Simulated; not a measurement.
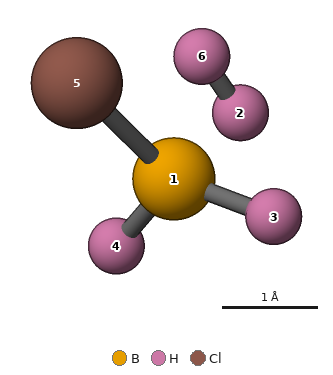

**Figure 1.** The input geometry (ball-and-stick view, seen at a tilt; atoms are numbered from 1 in the order of the input). Bond lengths as drawn: B–Cl 1.81 Å, B–H 1.22 Å and H–H 0.83 Å.

Molecular dynamics, with input and output: BH4Cl (part 1 of 3)

The run: molecular dynamics of BH4Cl. Method and program: RKS LDA/def2-SVPD.

It belongs to a series of runs on one base structure; here: dynamics from the highest image of the converged band. Figures and captions count atoms from 1; the log counts them from 0 in places.

## Input
```yaml
crystal:
  periodic: [false, false, false]
  atoms:
    - { symbol: B, position_ang: [0.03651, -0.506248, 0.08378] }
    - { symbol: H, position_ang: [-0.028026, 0.355226, 1.295084] }
    - { symbol: H, position_ang: [1.092719, -0.011088, -0.258762] }
    - { symbol: H, position_ang: [-1.002573, -0.038753, -0.341492] }
    - { symbol: Cl, position_ang: [0.04999, -2.300655, 0.333282] }
    - { symbol: H, position_ang: [-0.019722, -0.422181, 1.577809] }
basis:
  gaussian: { orbitals: def2-SVPD }
hamiltonian:
  xc: lda
md:
  timestep: 0.5
  n_steps: 200
  ensemble: nve
  temperature: 300.0
  initial_velocities: maxwell_boltzmann
  seed: 11752
```

Run on 1 thread of Arm Neoverse V1, 24 GiB of memory available, shared host.

Launch command:
```bash
dft run input.yaml --threads 1 --pin off --max-ram 2048MiB --backend cpu --events-out ev --progress --plain --runs-dir out
```

## The program's output
```
Engine: dft, aarch64-unknown-linux-gnu
Functional definition: SPW92
  exchange = slater_x
  correlation = pw_c
691 factors; their error is unknown
mean field evaluation 1: about -13207.5295 eV, gradient 2.5e1 eV
mean field evaluation 2: about -13206.4769 eV, gradient 3.1e1 eV
mean field evaluation 4: about -13209.6275 eV, gradient 1.3e0 eV
mean field evaluation 8: about -13209.6153 eV, gradient 1.5e-2 eV
mean field -13209.61527227 eV, -485.4444074572 hartree, gradient 2.9e-5 eV, S^2 0.000000; 0 other end points of the search recorded, 0 dependent functions left out
the calculation of the forces begins
reference -13209.61531125 eV, -485.4444088895 hartree; 13, 13 occupied and 66, 66 virtual orbitals, 691 factors
md step     0: t =     0.00 fs  T =   300.0 K  F+E_penalty+E_count = -13209.61527227 eV  E_kin = 0.155112 eV  conserved = -13209.46016027 eV  (24 SCF iters)
these checks for a lower state are left out or cut short: starts, cluster_reference, orbital_swaps, neighbouring_geometries, increment
691 factors; their error is unknown
mean field evaluation 16: about -13209.6288 eV, gradient 3.1e-3 eV
mean field -13209.61152630 eV, -485.4442697952 hartree, gradient 1.7e-5 eV, S^2 0.000000; 0 other end points of the search recorded, 0 dependent functions left out
the calculation of the forces begins
reference -13209.61156517 eV, -485.4442712237 hartree; 13, 13 occupied and 66, 66 virtual orbitals, 691 factors
md step     1: t =     0.50 fs  T =   293.0 K  F+E_penalty+E_count = -13209.61152630 eV  E_kin = 0.151473 eV  conserved = -13209.46005344 eV  (28 SCF iters)
[... from here on the SCF iterations and repeated set-up lines of each step are left out, up to the last step ...]
md step     2: t =     1.00 fs  T =   273.0 K  F+E_penalty+E_count = -13209.60100431 eV  E_kin = 0.141159 eV  conserved = -13209.45984524 eV  (28 SCF iters)
md step     3: t =     1.50 fs  T =   246.1 K  F+E_penalty+E_count = -13209.58688615 eV  E_kin = 0.127265 eV  conserved = -13209.45962082 eV  (28 SCF iters)
md step     4: t =     2.00 fs  T =   219.0 K  F+E_penalty+E_count = -13209.57267915 eV  E_kin = 0.113235 eV  conserved = -13209.45944425 eV  (28 SCF iters)
md step     5: t =     2.50 fs  T =   196.9 K  F+E_penalty+E_count = -13209.56117930 eV  E_kin = 0.101827 eV  conserved = -13209.45935239 eV  (28 SCF iters)
md step     6: t =     3.00 fs  T =   182.8 K  F+E_penalty+E_count = -13209.55384848 eV  E_kin = 0.094489 eV  conserved = -13209.45935932 eV  (27 SCF iters)
md step     7: t =     3.50 fs  T =   176.2 K  F+E_penalty+E_count = -13209.55057114 eV  E_kin = 0.091112 eV  conserved = -13209.45945943 eV  (28 SCF iters)
md step     8: t =     4.00 fs  T =   174.3 K  F+E_penalty+E_count = -13209.54975181 eV  E_kin = 0.090126 eV  conserved = -13209.45962573 eV  (28 SCF iters)
md step     9: t =     4.50 fs  T =   172.1 K  F+E_penalty+E_count = -13209.54877321 eV  E_kin = 0.088967 eV  conserved = -13209.45980583 eV  (28 SCF iters)
md step    10: t =     5.00 fs  T =   164.3 K  F+E_penalty+E_count = -13209.54485965 eV  E_kin = 0.084937 eV  conserved = -13209.45992277 eV  (28 SCF iters)
md step    11: t =     5.50 fs  T =   147.8 K  F+E_penalty+E_count = -13209.53628945 eV  E_kin = 0.076393 eV  conserved = -13209.45989627 eV  (28 SCF iters)
md step    12: t =     6.00 fs  T =   123.6 K  F+E_penalty+E_count = -13209.52359463 eV  E_kin = 0.063903 eV  conserved = -13209.45969210 eV  (28 SCF iters)
md step    13: t =     6.50 fs  T =    97.9 K  F+E_penalty+E_count = -13209.50999452 eV  E_kin = 0.050617 eV  conserved = -13209.45937791 eV  (28 SCF iters)
md step    14: t =     7.00 fs  T =    79.6 K  F+E_penalty+E_count = -13209.50029116 eV  E_kin = 0.041170 eV  conserved = -13209.45912090 eV  (28 SCF iters)
md step    15: t =     7.50 fs  T =    76.0 K  F+E_penalty+E_count = -13209.49835644 eV  E_kin = 0.039274 eV  conserved = -13209.45908214 eV  (28 SCF iters)
md step    16: t =     8.00 fs  T =    88.0 K  F+E_penalty+E_count = -13209.50478068 eV  E_kin = 0.045499 eV  conserved = -13209.45928194 eV  (28 SCF iters)
md step    17: t =     8.50 fs  T =   110.2 K  F+E_penalty+E_count = -13209.51658011 eV  E_kin = 0.056997 eV  conserved = -13209.45958273 eV  (25 SCF iters)
md step    18: t =     9.00 fs  T =   134.2 K  F+E_penalty+E_count = -13209.52919979 eV  E_kin = 0.069390 eV  conserved = -13209.45980947 eV  (28 SCF iters)
md step    19: t =     9.50 fs  T =   153.3 K  F+E_penalty+E_count = -13209.53912242 eV  E_kin = 0.079251 eV  conserved = -13209.45987138 eV  (28 SCF iters)
md step    20: t =    10.00 fs  T =   165.4 K  F+E_penalty+E_count = -13209.54530535 eV  E_kin = 0.085521 eV  conserved = -13209.45978425 eV  (28 SCF iters)
md step    21: t =    10.50 fs  T =   172.9 K  F+E_penalty+E_count = -13209.54902992 eV  E_kin = 0.089409 eV  conserved = -13209.45962067 eV  (28 SCF iters)
md step    22: t =    11.00 fs  T =   180.6 K  F+E_penalty+E_count = -13209.55283202 eV  E_kin = 0.093376 eV  conserved = -13209.45945651 eV  (28 SCF iters)
md step    23: t =    11.50 fs  T =   193.3 K  F+E_penalty+E_count = -13209.55931443 eV  E_kin = 0.099969 eV  conserved = -13209.45934526 eV  (28 SCF iters)
md step    24: t =    12.00 fs  T =   214.6 K  F+E_penalty+E_count = -13209.57026824 eV  E_kin = 0.110953 eV  conserved = -13209.45931526 eV  (28 SCF iters)
md step    25: t =    12.50 fs  T =   245.3 K  F+E_penalty+E_count = -13209.58618696 eV  E_kin = 0.126813 eV  conserved = -13209.45937431 eV  (28 SCF iters)
md step    26: t =    13.00 fs  T =   283.6 K  F+E_penalty+E_count = -13209.60612104 eV  E_kin = 0.146608 eV  conserved = -13209.45951313 eV  (28 SCF iters)
md step    27: t =    13.50 fs  T =   325.2 K  F+E_penalty+E_count = -13209.62783140 eV  E_kin = 0.168128 eV  conserved = -13209.45970328 eV  (28 SCF iters)
md step    28: t =    14.00 fs  T =   364.3 K  F+E_penalty+E_count = -13209.64826475 eV  E_kin = 0.188372 eV  conserved = -13209.45989308 eV  (28 SCF iters)
md step    29: t =    14.50 fs  T =   395.3 K  F+E_penalty+E_count = -13209.66439114 eV  E_kin = 0.204381 eV  conserved = -13209.46001059 eV  (27 SCF iters)
md step    30: t =    15.00 fs  T =   414.6 K  F+E_penalty+E_count = -13209.67432533 eV  E_kin = 0.214339 eV  conserved = -13209.45998639 eV  (27 SCF iters)
md step    31: t =    15.50 fs  T =   422.7 K  F+E_penalty+E_count = -13209.67835640 eV  E_kin = 0.218555 eV  conserved = -13209.45980124 eV  (27 SCF iters)
md step    32: t =    16.00 fs  T =   424.8 K  F+E_penalty+E_count = -13209.67918223 eV  E_kin = 0.219651 eV  conserved = -13209.45953101 eV  (28 SCF iters)
md step    33: t =    16.50 fs  T =   428.2 K  F+E_penalty+E_count = -13209.68074198 eV  E_kin = 0.221411 eV  conserved = -13209.45933135 eV  (27 SCF iters)
md step    34: t =    17.00 fs  T =   438.3 K  F+E_penalty+E_count = -13209.68594636 eV  E_kin = 0.226613 eV  conserved = -13209.45933385 eV  (27 SCF iters)
md step    35: t =    17.50 fs  T =   455.0 K  F+E_penalty+E_count = -13209.69480169 eV  E_kin = 0.235266 eV  conserved = -13209.45953612 eV  (27 SCF iters)
md step    36: t =    18.00 fs  T =   473.2 K  F+E_penalty+E_count = -13209.70444997 eV  E_kin = 0.244645 eV  conserved = -13209.45980509 eV  (24 SCF iters)
md step    37: t =    18.50 fs  T =   485.6 K  F+E_penalty+E_count = -13209.71106999 eV  E_kin = 0.251081 eV  conserved = -13209.45998940 eV  (27 SCF iters)
md step    38: t =    19.00 fs  T =   487.5 K  F+E_penalty+E_count = -13209.71207817 eV  E_kin = 0.252060 eV  conserved = -13209.46001832 eV  (27 SCF iters)
md step    39: t =    19.50 fs  T =   478.3 K  F+E_penalty+E_count = -13209.70720611 eV  E_kin = 0.247294 eV  conserved = -13209.45991255 eV  (26 SCF iters)
md step    40: t =    20.00 fs  T =   461.3 K  F+E_penalty+E_count = -13209.69823696 eV  E_kin = 0.238499 eV  conserved = -13209.45973814 eV  (27 SCF iters)
md step    41: t =    20.50 fs  T =   441.9 K  F+E_penalty+E_count = -13209.68802903 eV  E_kin = 0.228468 eV  conserved = -13209.45956064 eV  (26 SCF iters)
md step    42: t =    21.00 fs  T =   425.7 K  F+E_penalty+E_count = -13209.67950394 eV  E_kin = 0.220080 eV  conserved = -13209.45942439 eV  (27 SCF iters)
md step    43: t =    21.50 fs  T =   417.0 K  F+E_penalty+E_count = -13209.67493842 eV  E_kin = 0.215588 eV  conserved = -13209.45935044 eV  (27 SCF iters)
md step    44: t =    22.00 fs  T =   418.3 K  F+E_penalty+E_count = -13209.67560740 eV  E_kin = 0.216264 eV  conserved = -13209.45934335 eV  (27 SCF iters)
md step    45: t =    22.50 fs  T =   429.9 K  F+E_penalty+E_count = -13209.68169249 eV  E_kin = 0.222295 eV  conserved = -13209.45939759 eV  (28 SCF iters)
md step    46: t =    23.00 fs  T =   450.4 K  F+E_penalty+E_count = -13209.69236072 eV  E_kin = 0.232859 eV  conserved = -13209.45950155 eV  (28 SCF iters)
md step    47: t =    23.50 fs  T =   476.4 K  F+E_penalty+E_count = -13209.70595262 eV  E_kin = 0.246314 eV  conserved = -13209.45963876 eV  (28 SCF iters)
md step    48: t =    24.00 fs  T =   503.8 K  F+E_penalty+E_count = -13209.72025424 eV  E_kin = 0.260465 eV  conserved = -13209.45978876 eV  (28 SCF iters)
md step    49: t =    24.50 fs  T =   527.8 K  F+E_penalty+E_count = -13209.73283945 eV  E_kin = 0.272912 eV  conserved = -13209.45992701 eV  (27 SCF iters)
md step    50: t =    25.00 fs  T =   544.3 K  F+E_penalty+E_count = -13209.74146769 eV  E_kin = 0.281439 eV  conserved = -13209.46002858 eV  (28 SCF iters)
md step    51: t =    25.50 fs  T =   550.1 K  F+E_penalty+E_count = -13209.74448842 eV  E_kin = 0.284416 eV  conserved = -13209.46007269 eV  (27 SCF iters)
md step    52: t =    26.00 fs  T =   543.7 K  F+E_penalty+E_count = -13209.74117338 eV  E_kin = 0.281124 eV  conserved = -13209.46004928 eV  (28 SCF iters)
md step    53: t =    26.50 fs  T =   525.9 K  F+E_penalty+E_count = -13209.73187925 eV  E_kin = 0.271916 eV  conserved = -13209.45996337 eV  (28 SCF iters)
md step    54: t =    27.00 fs  T =   499.3 K  F+E_penalty+E_count = -13209.71797446 eV  E_kin = 0.258140 eV  conserved = -13209.45983493 eV  (25 SCF iters)
md step    55: t =    27.50 fs  T =   467.7 K  F+E_penalty+E_count = -13209.70153238 eV  E_kin = 0.241840 eV  conserved = -13209.45969243 eV  (28 SCF iters)
md step    56: t =    28.00 fs  T =   435.8 K  F+E_penalty+E_count = -13209.68487512 eV  E_kin = 0.225309 eV  conserved = -13209.45956597 eV  (28 SCF iters)
md step    57: t =    28.50 fs  T =   407.3 K  F+E_penalty+E_count = -13209.67008853 eV  E_kin = 0.210609 eV  conserved = -13209.45947935 eV  (28 SCF iters)
md step    58: t =    29.00 fs  T =   385.2 K  F+E_penalty+E_count = -13209.65862895 eV  E_kin = 0.199183 eV  conserved = -13209.45944570 eV  (28 SCF iters)
md step    59: t =    29.50 fs  T =   370.6 K  F+E_penalty+E_count = -13209.65110294 eV  E_kin = 0.191638 eV  conserved = -13209.45946451 eV  (28 SCF iters)
md step    60: t =    30.00 fs  T =   363.1 K  F+E_penalty+E_count = -13209.64726337 eV  E_kin = 0.187741 eV  conserved = -13209.45952261 eV  (27 SCF iters)
md step    61: t =    30.50 fs  T =   360.9 K  F+E_penalty+E_count = -13209.64621386 eV  E_kin = 0.186616 eV  conserved = -13209.45959780 eV  (26 SCF iters)
md step    62: t =    31.00 fs  T =   361.9 K  F+E_penalty+E_count = -13209.64675859 eV  E_kin = 0.187093 eV  conserved = -13209.45966576 eV  (26 SCF iters)
md step    63: t =    31.50 fs  T =   363.8 K  F+E_penalty+E_count = -13209.64778867 eV  E_kin = 0.188081 eV  conserved = -13209.45970758 eV  (28 SCF iters)
md step    64: t =    32.00 fs  T =   365.3 K  F+E_penalty+E_count = -13209.64858770 eV  E_kin = 0.188873 eV  conserved = -13209.45971438 eV  (28 SCF iters)
md step    65: t =    32.50 fs  T =   366.1 K  F+E_penalty+E_count = -13209.64898165 eV  E_kin = 0.189293 eV  conserved = -13209.45968860 eV  (27 SCF iters)
md step    66: t =    33.00 fs  T =   366.9 K  F+E_penalty+E_count = -13209.64931837 eV  E_kin = 0.189678 eV  conserved = -13209.45963993 eV  (28 SCF iters)
md step    67: t =    33.50 fs  T =   368.9 K  F+E_penalty+E_count = -13209.65032234 eV  E_kin = 0.190740 eV  conserved = -13209.45958186 eV  (28 SCF iters)
md step    68: t =    34.00 fs  T =   374.0 K  F+E_penalty+E_count = -13209.65288468 eV  E_kin = 0.193357 eV  conserved = -13209.45952804 eV  (28 SCF iters)
md step    69: t =    34.50 fs  T =   383.6 K  F+E_penalty+E_count = -13209.65784349 eV  E_kin = 0.198353 eV  conserved = -13209.45949073 eV  (28 SCF iters)
md step    70: t =    35.00 fs  T =   399.0 K  F+E_penalty+E_count = -13209.66578512 eV  E_kin = 0.206305 eV  conserved = -13209.45948008 eV  (28 SCF iters)
md step    71: t =    35.50 fs  T =   420.4 K  F+E_penalty+E_count = -13209.67687764 eV  E_kin = 0.217373 eV  conserved = -13209.45950464 eV  (27 SCF iters)
md step    72: t =    36.00 fs  T =   447.1 K  F+E_penalty+E_count = -13209.69073374 eV  E_kin = 0.231162 eV  conserved = -13209.45957179 eV  (27 SCF iters)
md step    73: t =    36.50 fs  T =   477.0 K  F+E_penalty+E_count = -13209.70630058 eV  E_kin = 0.246613 eV  conserved = -13209.45968775 eV  (25 SCF iters)
md step    74: t =    37.00 fs  T =   506.6 K  F+E_penalty+E_count = -13209.72178430 eV  E_kin = 0.261930 eV  conserved = -13209.45985463 eV  (28 SCF iters)
md step    75: t =    37.50 fs  T =   531.1 K  F+E_penalty+E_count = -13209.73464946 eV  E_kin = 0.274583 eV  conserved = -13209.46006609 eV  (27 SCF iters)
md step    76: t =    38.00 fs  T =   544.4 K  F+E_penalty+E_count = -13209.74177263 eV  E_kin = 0.281476 eV  conserved = -13209.46029644 eV  (28 SCF iters)
md step    77: t =    38.50 fs  T =   540.4 K  F+E_penalty+E_count = -13209.73989354 eV  E_kin = 0.279403 eV  conserved = -13209.46049102 eV  (28 SCF iters)
md step    78: t =    39.00 fs  T =   514.4 K  F+E_penalty+E_count = -13209.72650864 eV  E_kin = 0.265948 eV  conserved = -13209.46056038 eV  (27 SCF iters)
md step    79: t =    39.50 fs  T =   465.8 K  F+E_penalty+E_count = -13209.70122548 eV  E_kin = 0.240820 eV  conserved = -13209.46040505 eV  (27 SCF iters)
md step    80: t =    40.00 fs  T =   400.7 K  F+E_penalty+E_count = -13209.66715080 eV  E_kin = 0.207163 eV  conserved = -13209.45998769 eV  (28 SCF iters)
md step    81: t =    40.50 fs  T =   332.3 K  F+E_penalty+E_count = -13209.63122268 eV  E_kin = 0.171795 eV  conserved = -13209.45942756 eV  (28 SCF iters)
md step    82: t =    41.00 fs  T =   277.0 K  F+E_penalty+E_count = -13209.60221635 eV  E_kin = 0.143212 eV  conserved = -13209.45900407 eV  (28 SCF iters)
md step    83: t =    41.50 fs  T =   246.8 K  F+E_penalty+E_count = -13209.58656242 eV  E_kin = 0.127586 eV  conserved = -13209.45897648 eV  (28 SCF iters)
md step    84: t =    42.00 fs  T =   242.3 K  F+E_penalty+E_count = -13209.58463171 eV  E_kin = 0.125282 eV  conserved = -13209.45934958 eV  (28 SCF iters)
md step    85: t =    42.50 fs  T =   253.1 K  F+E_penalty+E_count = -13209.59070595 eV  E_kin = 0.130842 eV  conserved = -13209.45986410 eV  (28 SCF iters)
md step    86: t =    43.00 fs  T =   264.0 K  F+E_penalty+E_count = -13209.59674839 eV  E_kin = 0.136521 eV  conserved = -13209.46022749 eV  (28 SCF iters)
md step    87: t =    43.50 fs  T =   264.0 K  F+E_penalty+E_count = -13209.59678422 eV  E_kin = 0.136473 eV  conserved = -13209.46031081 eV  (28 SCF iters)
md step    88: t =    44.00 fs  T =   249.2 K  F+E_penalty+E_count = -13209.58901548 eV  E_kin = 0.128859 eV  conserved = -13209.46015636 eV  (28 SCF iters)
md step    89: t =    44.50 fs  T =   223.4 K  F+E_penalty+E_count = -13209.57538236 eV  E_kin = 0.115503 eV  conserved = -13209.45987958 eV  (28 SCF iters)
md step    90: t =    45.00 fs  T =   194.0 K  F+E_penalty+E_count = -13209.55989988 eV  E_kin = 0.100313 eV  conserved = -13209.45958722 eV  (28 SCF iters)
md step    91: t =    45.50 fs  T =   169.5 K  F+E_penalty+E_count = -13209.54700443 eV  E_kin = 0.087657 eV  conserved = -13209.45934782 eV  (25 SCF iters)
md step    92: t =    46.00 fs  T =   157.1 K  F+E_penalty+E_count = -13209.54042443 eV  E_kin = 0.081229 eV  conserved = -13209.45919537 eV  (28 SCF iters)
md step    93: t =    46.50 fs  T =   161.4 K  F+E_penalty+E_count = -13209.54257590 eV  E_kin = 0.083433 eV  conserved = -13209.45914268 eV  (28 SCF iters)
md step    94: t =    47.00 fs  T =   184.0 K  F+E_penalty+E_count = -13209.55430561 eV  E_kin = 0.095113 eV  conserved = -13209.45919285 eV  (28 SCF iters)
md step    95: t =    47.50 fs  T =   223.3 K  F+E_penalty+E_count = -13209.57481773 eV  E_kin = 0.115473 eV  conserved = -13209.45934517 eV  (28 SCF iters)
md step    96: t =    48.00 fs  T =   274.8 K  F+E_penalty+E_count = -13209.60169877 eV  E_kin = 0.142105 eV  conserved = -13209.45959343 eV  (28 SCF iters)
md step    97: t =    48.50 fs  T =   331.0 K  F+E_penalty+E_count = -13209.63106005 eV  E_kin = 0.171142 eV  conserved = -13209.45991796 eV  (28 SCF iters)
md step    98: t =    49.00 fs  T =   382.3 K  F+E_penalty+E_count = -13209.65792593 eV  E_kin = 0.197657 eV  conserved = -13209.46026927 eV  (28 SCF iters)
md step    99: t =    49.50 fs  T =   418.8 K  F+E_penalty+E_count = -13209.67710090 eV  E_kin = 0.216550 eV  conserved = -13209.46055091 eV  (27 SCF iters)
md step   100: t =    50.00 fs  T =   433.5 K  F+E_penalty+E_count = -13209.68473266 eV  E_kin = 0.224111 eV  conserved = -13209.46062167 eV  (28 SCF iters)
md step   101: t =    50.50 fs  T =   425.7 K  F+E_penalty+E_count = -13209.68043794 eV  E_kin = 0.220081 eV  conserved = -13209.46035733 eV  (28 SCF iters)
md step   102: t =    51.00 fs  T =   404.6 K  F+E_penalty+E_count = -13209.66897933 eV  E_kin = 0.209196 eV  conserved = -13209.45978318 eV  (27 SCF iters)
md step   103: t =    51.50 fs  T =   387.6 K  F+E_penalty+E_count = -13209.65957070 eV  E_kin = 0.200395 eV  conserved = -13209.45917596 eV  (28 SCF iters)
md step   104: t =    52.00 fs  T =   391.9 K  F+E_penalty+E_count = -13209.66156140 eV  E_kin = 0.202622 eV  conserved = -13209.45893903 eV  (28 SCF iters)
md step   105: t =    52.50 fs  T =   424.1 K  F+E_penalty+E_count = -13209.67853027 eV  E_kin = 0.219276 eV  conserved = -13209.45925403 eV  (28 SCF iters)
md step   106: t =    53.00 fs  T =   475.4 K  F+E_penalty+E_count = -13209.70568761 eV  E_kin = 0.245792 eV  conserved = -13209.45989569 eV  (28 SCF iters)
md step   107: t =    53.50 fs  T =   527.3 K  F+E_penalty+E_count = -13209.73309653 eV  E_kin = 0.272636 eV  conserved = -13209.46046038 eV  (28 SCF iters)
```

The LDA/def2-SVPD dynamics run behind this (6 atoms in its input) took 3.2 min of wall time on one thread of Arm Neoverse V1. The machine was shared, and the program was a development build.
